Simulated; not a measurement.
# MgO: phonon dispersion

A single layer of MgO with a square cell, 2.2 Å from its lowest to its highest nuclei; a = 2.877 Å in the plane. Frequencies computed with PBEsol from force constants that density-functional perturbation theory gave on 4 × 4 × 1 wavevectors (a plane-wave cutoff of 420 eV and 8 × 8 × 1 k-points). The density of states is smoothed a little.

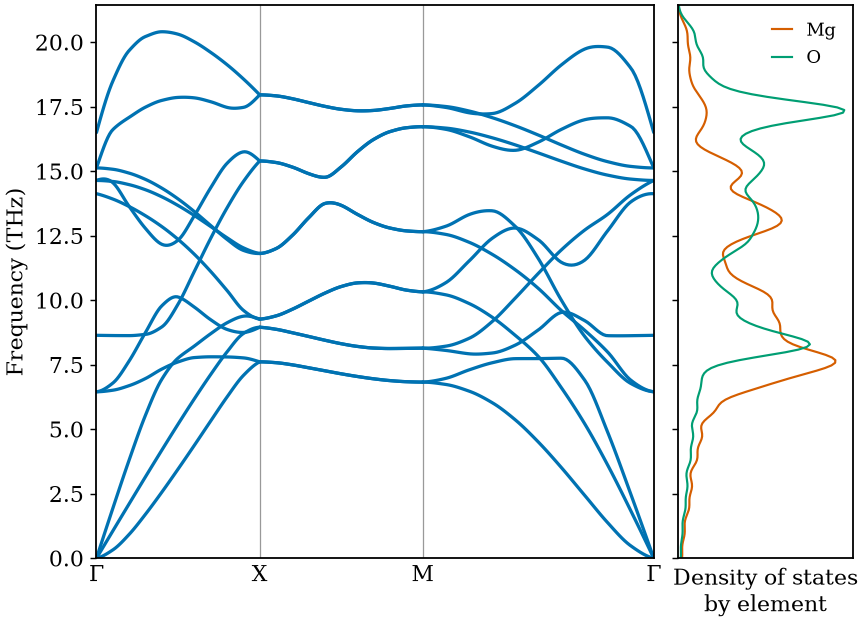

The top of the dispersion is 20.41 THz, reached between Γ and X, about 40 % of the way from Γ. Half of the modes lie below 11.51 THz, and the density of states is highest near 8.18 THz. With these modes the heat capacity at 300 K is 75 % of the Dulong–Petit value. The zero-point energy comes to 72 meV per atom.

The run (DFPT phonons, PBEsol, MgO, 4 atoms, k-mesh 8×8×1, cutoff 420 eV, q-mesh 4×4×1) took 2 min on 8 threads of Arm Neoverse V2, shared host.
